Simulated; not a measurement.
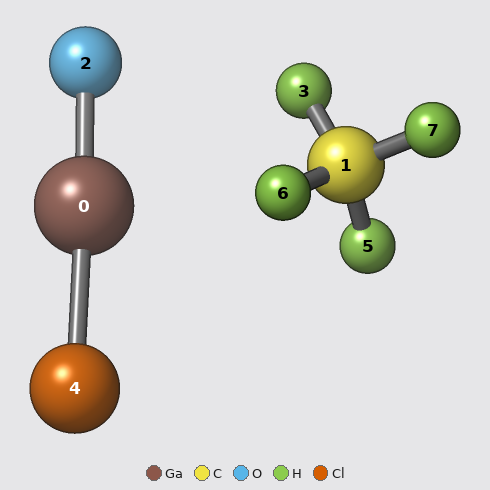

The structure as it stands in the input. Atoms are numbered from 0, in the order of the input.

The calculation was set up as follows.

```yaml
crystal:
  periodic: [false, false, false]
  atoms:
    - {symbol: Ga, position_ang: [-1.081761, 0.397908, -1.668635]}
    - {symbol: C, position_ang: [0.630129, -0.324783, 0.997392]}
    - {symbol: O, position_ang: [-1.533666, -1.167322, -1.893947]}
    - {symbol: H, position_ang: [0.096337, -1.091628, 0.432447]}
    - {symbol: Cl, position_ang: [-0.556603, 2.402563, -1.457720]}
    - {symbol: H, position_ang: [-0.066728, 0.424022, 1.377096]}
    - {symbol: H, position_ang: [1.382389, 0.156968, 0.370863]}
    - {symbol: H, position_ang: [1.129902, -0.797728, 1.842505]}
basis:
  gaussian: {orbitals: def2-TZVP}
hamiltonian: {xc: pbe0, dispersion: d4}
phonons: {temperatures: {t_min: 298.15, t_max: 900, t_step: 200}}
```

Output (its end):

```
mean field -68037.61515563 eV, -2500.3362394175 hartree, gradient 2.4e-6 eV, S^2 0.000000; 0 other end points of the search recorded, 0 dependent functions left out
the calculation of the forces begins
reference -68037.61518591 eV, -2500.3362405301 hartree; 33, 33 occupied and 138, 138 virtual orbitals, 1188 factors
these checks for a lower state are left out or cut short: stability, starts, cluster_reference, orbital_swaps, neighbouring_geometries, increment
1188 factors; their error is unknown
mean field -68037.61516233 eV, -2500.3362396637 hartree, gradient 2.4e-6 eV, S^2 0.000000; 0 other end points of the search recorded, 0 dependent functions left out
the calculation of the forces begins
reference -68037.61519261 eV, -2500.3362407765 hartree; 33, 33 occupied and 138, 138 virtual orbitals, 1188 factors
these checks for a lower state are left out or cut short: stability, starts, cluster_reference, orbital_swaps, neighbouring_geometries, increment
1188 factors; their error is unknown
mean field -68037.61513011 eV, -2500.3362384797 hartree, gradient 1.1e-6 eV, S^2 0.000000; 0 other end points of the search recorded, 0 dependent functions left out
the calculation of the forces begins
reference -68037.61516039 eV, -2500.3362395925 hartree; 33, 33 occupied and 138, 138 virtual orbitals, 1188 factors
these checks for a lower state are left out or cut short: stability, starts, cluster_reference, orbital_swaps, neighbouring_geometries, increment
1188 factors; their error is unknown
mean field -68037.61511093 eV, -2500.3362377749 hartree, gradient 1.1e-6 eV, S^2 0.000000; 0 other end points of the search recorded, 0 dependent functions left out
the calculation of the forces begins
reference -68037.61514121 eV, -2500.3362388875 hartree; 33, 33 occupied and 138, 138 virtual orbitals, 1188 factors
Total energy: -68037.74074366 eV, -2500.3408546924 hartree
Atom 0 at    -1.081761     0.397908    -1.668635 Å, force     0.000147     0.000704    -0.000189 eV/Å
Atom 1 at     0.630129    -0.324783     0.997392 Å, force    -0.000480     0.001540    -0.001270 eV/Å
Atom 2 at    -1.533666    -1.167322    -1.893947 Å, force    -0.000625    -0.001685    -0.000372 eV/Å
Atom 3 at     0.096337    -1.091628     0.432447 Å, force    -0.000582    -0.001501    -0.000525 eV/Å
Atom 4 at    -0.556603     2.402563    -1.457720 Å, force     0.000283     0.000879     0.000364 eV/Å
Atom 5 at    -0.066728     0.424022     1.377096 Å, force    -0.000454     0.000446     0.000936 eV/Å
Atom 6 at     1.382389     0.156968     0.370863 Å, force     0.001050     0.000023    -0.000288 eV/Å
Atom 7 at     1.129902    -0.797728     1.842505 Å, force     0.000663    -0.000406     0.001345 eV/Å
Dipole moment:     0.250811     0.626346     0.191117 e Å
Vibrations: 53.48 63.18 72.87 106.85 137.17 157.01 157.97 444.19 952.37 1324.75 1328.74 1333.19 1554.03 1555.18 3030.96 3149.71 3151.90 3161.61 cm⁻¹, zero-point energy 1.347408 eV
```

Time and hardware: the PBE0-D4/def2-TZVP vibrational analysis behind this (8 atoms in its input) needed 84 s on 4 threads (processor not recorded). The program was a development build.
